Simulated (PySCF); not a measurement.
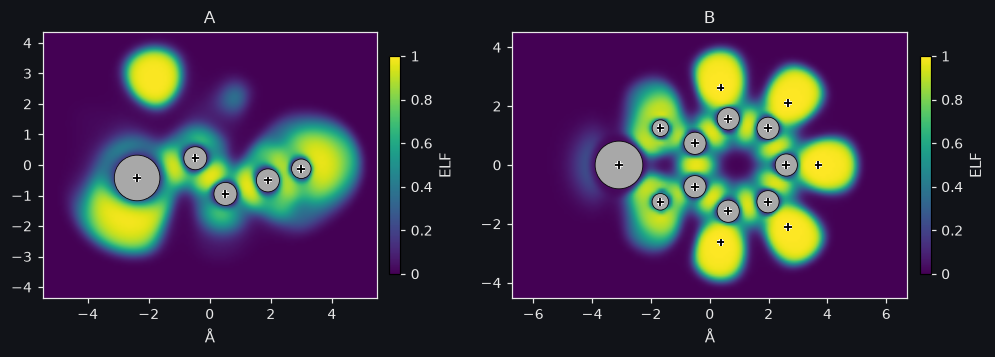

The ELF of 2 systems, each on a plane through atoms (crosses mark nuclei in the plane; grey discs cover the cores).

Method: CAM-B3LYP/def2-SVPD, SCF density, gas phase (PySCF).

System 1: C6H10AsN, the plane of atoms C2, C3 and C4. Geometry: PBE0-D3(BJ)/def2-SVP.

```yaml
atoms:
  - { symbol: N, position_ang: [-3.7444, 0.7670, -0.6788] }
  - { symbol: C, position_ang: [-2.9361, 0.1620, -0.1123] }
  - { symbol: C, position_ang: [-1.8895, -0.5778, 0.5881] }
  - { symbol: C, position_ang: [-0.5406, 0.1430, 0.5517] }
  - { symbol: C, position_ang: [-0.0244, 0.4155, -0.8643] }
  - { symbol: C, position_ang: [1.4858, 0.6053, -0.8191] }
  - { symbol: C, position_ang: [2.0798, -0.5881, -0.0810] }
  - { symbol: As, position_ang: [0.8943, -0.9337, 1.4700] }
  - { symbol: H, position_ang: [-2.2236, -0.7408, 1.6254] }
  - { symbol: H, position_ang: [-1.8092, -1.5774, 0.1273] }
  - { symbol: H, position_ang: [-0.6314, 1.0909, 1.1033] }
  - { symbol: H, position_ang: [-0.2586, -0.4534, -1.5066] }
  - { symbol: H, position_ang: [-0.5397, 1.2805, -1.3124] }
  - { symbol: H, position_ang: [1.7251, 1.5360, -0.2758] }
  - { symbol: H, position_ang: [1.9071, 0.7109, -1.8329] }
  - { symbol: H, position_ang: [3.1175, -0.4371, 0.2494] }
  - { symbol: H, position_ang: [2.0612, -1.4924, -0.7103] }
  - { symbol: H, position_ang: [1.4160, 0.2438, 2.2904] }
```

System 2: C9H11AlO2 (AlMe2(trop)), the plane of atoms C15, C16 and H23. Geometry: PBE0-D3(BJ)/def2-SVP.

```yaml
atoms:
  - { symbol: Al, position_ang: [1.7027, 0.0145, 1.1762] }
  - { symbol: C, position_ang: [1.4404, -0.0051, 3.1169] }
  - { symbol: H, position_ang: [0.3776, 0.0922, 3.3944] }
  - { symbol: H, position_ang: [1.9852, 0.8149, 3.6146] }
  - { symbol: H, position_ang: [1.8083, -0.9456, 3.5619] }
  - { symbol: C, position_ang: [3.4723, 0.0431, 0.3406] }
  - { symbol: H, position_ang: [3.4202, -0.0817, -0.7537] }
  - { symbol: H, position_ang: [4.1238, -0.7567, 0.7316] }
  - { symbol: H, position_ang: [3.9914, 0.9974, 0.5353] }
  - { symbol: O, position_ang: [0.5506, 1.2559, 0.3511] }
  - { symbol: C, position_ang: [-0.4148, 0.7343, -0.3109] }
  - { symbol: C, position_ang: [-1.3574, 1.5598, -0.9469] }
  - { symbol: C, position_ang: [-2.4734, 1.2274, -1.7061] }
  - { symbol: C, position_ang: [-2.9762, -0.0245, -2.0562] }
  - { symbol: C, position_ang: [-2.4508, -1.2682, -1.7094] }
  - { symbol: C, position_ang: [-1.3295, -1.5813, -0.9508] }
  - { symbol: C, position_ang: [-0.4021, -0.7403, -0.3118] }
  - { symbol: O, position_ang: [0.5707, -1.2467, 0.3502] }
  - { symbol: H, position_ang: [-1.1532, 2.6239, -0.8004] }
  - { symbol: H, position_ang: [-3.0401, 2.0842, -2.0837] }
  - { symbol: H, position_ang: [-3.8808, -0.0320, -2.6690] }
  - { symbol: H, position_ang: [-3.0018, -2.1341, -2.0894] }
  - { symbol: H, position_ang: [-1.1058, -2.6417, -0.8064] }
```

Match each panel to its system.

Answer. Panel A is system 1, C6H10AsN: the plane holds N, C and As. C–N (1.16 Å): the ELF peaks at about 0.85 between the atoms; a short, multiple covalent bond. Panel B is system 2, C9H11AlO2: the plane holds Al, O, C and H. C–O (1.28 Å): the ELF peaks at about 0.90 between the atoms, as expected for a polar covalent bond.

Timing: of two timed runs behind this (TDDFT CAM-B3LYP/def2-SVPD; inputs of 18 to 23 atoms), the shorter needed 2.1 min of wall time and the longer 2.8 min, on 1 to 2 threads of Arm Neoverse V2 or Intel Xeon Platinum 8488C. The hosts were shared, so the times are rough.
